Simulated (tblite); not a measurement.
**C₇H₁₂GeS: frequency calculation**

C₇H₁₂GeS, computed with GFN2-xTB harmonic vibrations, gas phase (tblite 0.8.0).

It belongs to a series of runs on one base structure; here: H on C replaced by allyl.

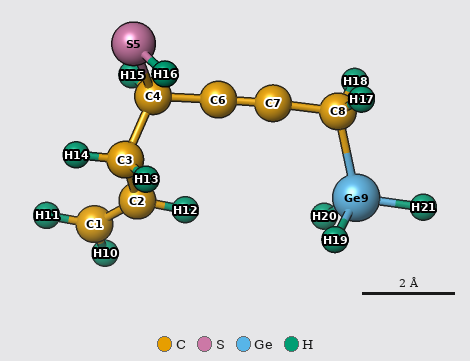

Figure 1. The input geometry (ball-and-stick view, seen at a tilt; atoms are numbered from 1 in the order of the input). Sticks mark near contacts. Bond lengths as drawn: C–C 1.20 to 1.53 Å, C–Ge 1.98 Å, C–H 1.08 to 1.09 Å, C–S 1.85 Å, Ge–H 1.49 to 1.50 Å and H–S 1.33 Å.

The input:
```
{"job": {"kind": "ir", "xc": "GFN2-xTB", "basis": "xTB"}, "charge": 0, "multiplicity": 1}
C     -3.073357    -0.650634     0.955674
C     -1.897975    -0.122357     0.674069
C     -1.705862     1.111936    -0.150264
C     -0.931460     0.781460    -1.433451
S     -0.793646     2.281799    -2.510259
C      0.376252     0.251234    -1.139137
C      1.482033    -0.129867    -0.867714
C      2.764465    -0.654683    -0.471414
Ge     2.689779    -1.279213     1.411081
H     -3.170777    -1.543161     1.549587
H     -3.992721    -0.205746     0.610559
H     -0.983028    -0.585284     1.025283
H     -1.134040     1.848118     0.423774
H     -2.669990     1.548399    -0.417401
H     -1.498905     0.074964    -2.046809
H     -0.034470     2.979986    -1.667520
H      3.528177     0.121277    -0.570396
H      3.041910    -1.485227    -1.125460
H      2.341953    -0.148946     2.326020
H      1.644908    -2.333509     1.582696
H      4.007834    -1.843604     1.840611
```

The first line tells a small driver script what to run in tblite; the rest is the geometry in Å.

Run on 1 CPU thread, shared host.

Run as:
```bash
OMP_NUM_THREADS=1 python <driver script> task.json out
```

Log:
```
mode    cm-1     km/mol
  1      17.3      0.96
  2      31.8      0.38
  3      60.3      0.05
  4      78.3      0.41
  5      91.8      0.50
  6     107.9      0.20
  7     143.6      1.23
  8     188.0      0.97
  9     206.0     37.89
 10     265.2      3.56
 11     307.1      7.41
 12     323.2      2.82
 13     388.0      5.24
 14     410.8      1.71
 15     444.2     30.66
 16     468.5     15.12
 17     490.1     22.38
 18     604.8      2.70
 19     616.2     48.15
 20     696.8      7.48
 21     753.9    127.50
 22     770.7    456.98
 23     787.6     18.99
 24     833.8     16.29
 25     853.5     65.62
 26     865.7    120.90
 27     899.0     12.08
 28     923.8      4.18
 29     972.7      7.19
 30    1021.6     13.13
 31    1032.6      7.14
 32    1091.4      8.86
 33    1111.3      9.62
 34    1155.3      3.80
 35    1171.1      1.33
 36    1188.1     22.66
 37    1204.3     29.53
 38    1272.5      0.61
 39    1293.0      4.01
 40    1306.6      4.68
 41    1411.0      2.04
 42    1413.9      2.30
 43    1466.7      1.39
 44    1719.3     11.86
 45    1981.1    150.05
 46    2069.2    507.23
 47    2078.9    448.75
 48    2384.3     35.51
 49    2432.0    127.30
 50    2926.6     25.00
 51    2933.8      5.52
 52    2940.2     30.43
 53    2949.3     39.16
 54    2990.1     23.82
 55    3037.3     41.54
 56    3097.9     24.49
 57    3127.0     43.35
```

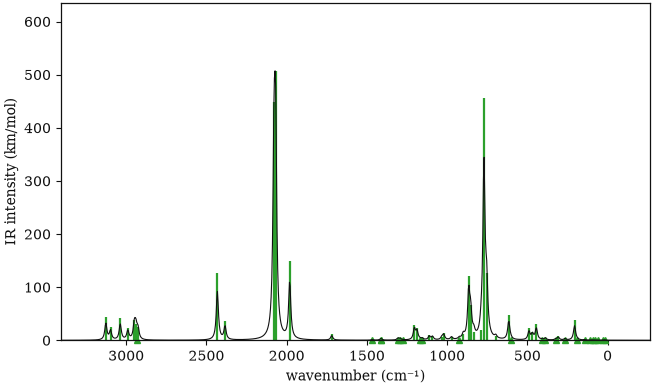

Figure 2. Harmonic infrared spectrum, unscaled: sticks (degenerate modes added up, dark ones marked on the axis) with a Lorentzian envelope of 16 cm⁻¹ full width, scaled to the tallest stick. 57 modes from 17 to 3127 cm⁻¹, none imaginary. The strongest line is at 2069 cm⁻¹ (507 km/mol).

Summary:

```tsv
quantity	value
outcome	converged
total energy	−712.1129 eV
zero-point energy	96.3630 kcal/mol
wall time	1.1 s
peak memory	0.18 GiB
```

Hardware: one thread of Arm Neoverse V1. The machine was shared with other jobs.
